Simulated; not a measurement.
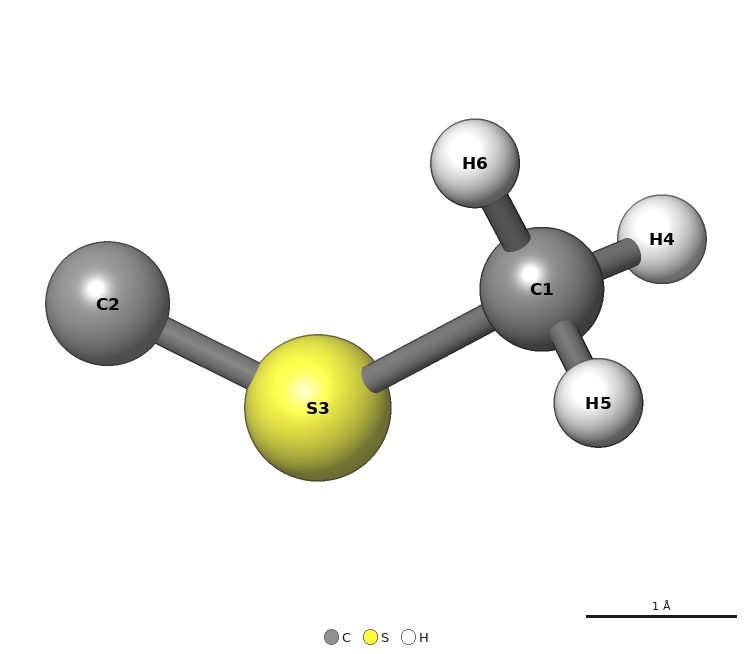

Orthographic view with a scale bar. State: charge −1, singlet. The computed structure is the end point of a PBE0-D4/def2-TZVPD optimisation. No frequency run is at hand to confirm it as a minimum.

Write Cartesian coordinates in Å in the frame of the picture: x to the right, y up, z towards the viewer, origin at the mean of the atomic positions.

```xyz
6
C2H3S
C    0.61   0.08   0.25
C   -2.29  -0.02  -0.73
S   -0.89  -0.71  -0.85
H    1.41   0.41  -0.42
H    0.99  -0.68   0.95
H    0.16   0.92   0.79
```

Run time: the PBE0-D4/def2-TZVPD run behind this (6 atoms in its input) needed 18 s of wall time on 2 threads of Arm Neoverse V2. The host was shared with other jobs. The program was a development build.
